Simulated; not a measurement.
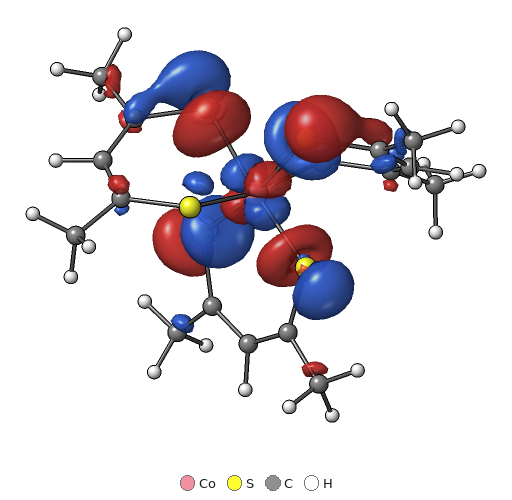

Figure 1: C₁₅H₂₁CoS₆ (triplet). One frontier orbital at ±0.1 Å⁻³ᐟ² (red and blue are the two phases), seen at a tilt.

Geometry: PBE-D4/def2-SVP; ⟨S²⟩ = 2.13, above the pure value of 2.00.

These are results of an electronic-structure code, UKS PBE0-D4/def2-TZVP, not measurements.

The calculation's input:

```
crystal:
  periodic: [false, false, false]
  atoms:
    - {symbol: Co, position_ang: [0.511166, -0.408278, 0.067209]}
    - {symbol: S, position_ang: [0.097167, -0.626848, 2.385618]}
    - {symbol: C, position_ang: [0.909165, 0.609729, 3.228287]}
    - {symbol: C, position_ang: [0.219976, 1.104532, 4.479343]}
    - {symbol: C, position_ang: [2.135251, 1.200018, 2.867307]}
    - {symbol: C, position_ang: [3.023551, 0.862371, 1.831602]}
    - {symbol: C, position_ang: [4.381631, 1.522878, 1.802265]}
    - {symbol: S, position_ang: [2.753414, -0.241871, 0.554480]}
    - {symbol: H, position_ang: [-0.449326, 1.956919, 4.223766]}
    - {symbol: H, position_ang: [-0.415555, 0.316501, 4.928483]}
    - {symbol: H, position_ang: [0.948488, 1.463259, 5.235321]}
    - {symbol: H, position_ang: [2.501533, 1.979493, 3.558324]}
    - {symbol: H, position_ang: [4.334578, 2.447481, 1.185878]}
    - {symbol: H, position_ang: [5.139962, 0.865474, 1.333466]}
    - {symbol: H, position_ang: [4.722714, 1.804991, 2.818273]}
    - {symbol: S, position_ang: [-1.606664, -0.855192, -0.323289]}
    - {symbol: C, position_ang: [-2.636099, 0.494587, -0.424968]}
    - {symbol: C, position_ang: [-4.103790, 0.143227, -0.544993]}
    - {symbol: C, position_ang: [-2.297160, 1.857929, -0.397590]}
    - {symbol: C, position_ang: [-1.050148, 2.492956, -0.258811]}
    - {symbol: C, position_ang: [-1.026395, 4.003321, -0.361594]}
    - {symbol: S, position_ang: [0.473821, 1.788202, 0.000653]}
    - {symbol: H, position_ang: [-4.615325, 0.808776, -1.269850]}
    - {symbol: H, position_ang: [-4.248329, -0.908259, -0.856453]}
    - {symbol: H, position_ang: [-4.605493, 0.275334, 0.438017]}
    - {symbol: H, position_ang: [-3.152399, 2.547018, -0.517349]}
    - {symbol: H, position_ang: [-1.235598, 4.319228, -1.406121]}
    - {symbol: H, position_ang: [-0.044400, 4.418580, -0.068056]}
    - {symbol: H, position_ang: [-1.811706, 4.452915, 0.280872]}
    - {symbol: S, position_ang: [0.845819, -2.686209, 0.147029]}
    - {symbol: C, position_ang: [0.167372, -3.454665, -1.219676]}
    - {symbol: C, position_ang: [-0.250119, -4.887255, -0.983207]}
    - {symbol: C, position_ang: [-0.032986, -2.900035, -2.496107]}
    - {symbol: C, position_ang: [0.420538, -1.677637, -3.025628]}
    - {symbol: C, position_ang: [0.162266, -1.391070, -4.487212]}
    - {symbol: S, position_ang: [1.250912, -0.454901, -2.178770]}
    - {symbol: H, position_ang: [-0.184418, -5.492148, -1.909570]}
    - {symbol: H, position_ang: [0.364903, -5.361672, -0.193633]}
    - {symbol: H, position_ang: [-1.304159, -4.914211, -0.629068]}
    - {symbol: H, position_ang: [-0.537497, -3.565547, -3.218320]}
    - {symbol: H, position_ang: [0.068458, -2.324017, -5.078489]}
    - {symbol: H, position_ang: [0.963200, -0.762471, -4.922327]}
    - {symbol: H, position_ang: [-0.788300, -0.823431, -4.595098]}
basis:
  gaussian: {orbitals: def2-TZVP, fitting: {mean_field: def2-universal-jkfit}, initial_orbitals: start.molden}
magnetization: {spin_polarized: true, initial_magnetization: 2}
hamiltonian: {xc: pbe0, dispersion: d4}
scf: {omitted_lower_state_checks: [starts]}
output: {orbitals: {seedname: orbitals}}
```

Launched as:

```sh
dft run in.yaml --threads 2 --pin off --events-out ev --progress --plain --max-ram 20480MiB --backend cuda --devices 0, --max-vram 18GiB
```

> Which orbital is it: HOMO (α) or LUMO (α)?

The LUMO (α), at −2.90 eV. By Hirshfeld shares it lies mainly on Co1 (about 30 %), S30 (about 15 %), S8 (about 15 %), S22 (about 10 %) and S16 (about 10 %).

Run time: the PBE0-D4/def2-TZVP single point behind this (43 atoms in its input) took 27 s of wall time on one NVIDIA H100 GPU, with 2 threads of AMD EPYC 7R13. The host and GPU were shared, and the program was a development build.
